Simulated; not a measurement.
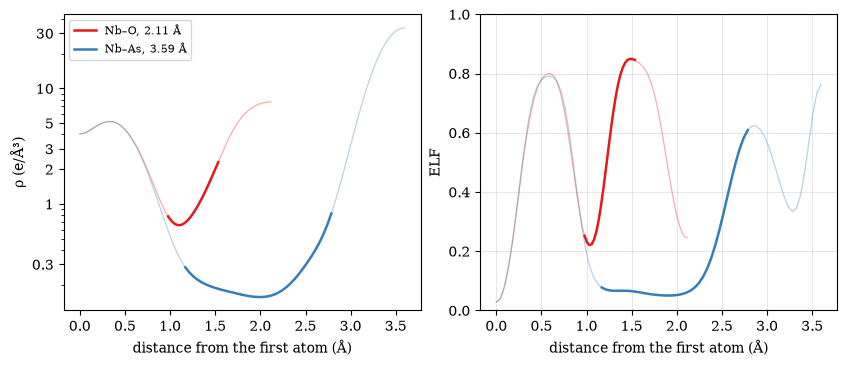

Figure. NbAsO$_{5}$. Valence charge density (pseudo) and electron localisation function along straight lines between neighbouring atoms. Thin, pale parts lie inside the atomic spheres.

Space group P4/mmm; a cell that goes back to a database of computed crystals (as listed there, or changed since), not necessarily the ambient phase; started from the SiSnPd5-123 prototype, which need not be the ambient phase.

Theory: DFT, r2SCAN+rVV10, plane waves, PAW.

The density is the valence pseudo-density of a PAW calculation; it isn't the true density close to the nuclei.

**What can be read from the curves?**

Nb–O (2.11 Å): the density is about 0.67 e/Å³ at the midpoint; the ELF peaks at about 0.85 in the valence shell of O, 0.6 Å from its nucleus, and drops to about 0.20 between the two atoms; no localised pair shows between them.
Nb–As (3.59 Å): the density is about 0.16 e/Å³ at the midpoint; the ELF is about 0.05 at the midpoint (no shared electron pair shows on this line).

The r2SCAN+rVV10 single point behind this (7 atoms in its input) took 10 s of wall time on 4 threads of Arm Neoverse V1, with a peak memory of 0.65 GiB. The host was shared with other jobs. The program was a development build.
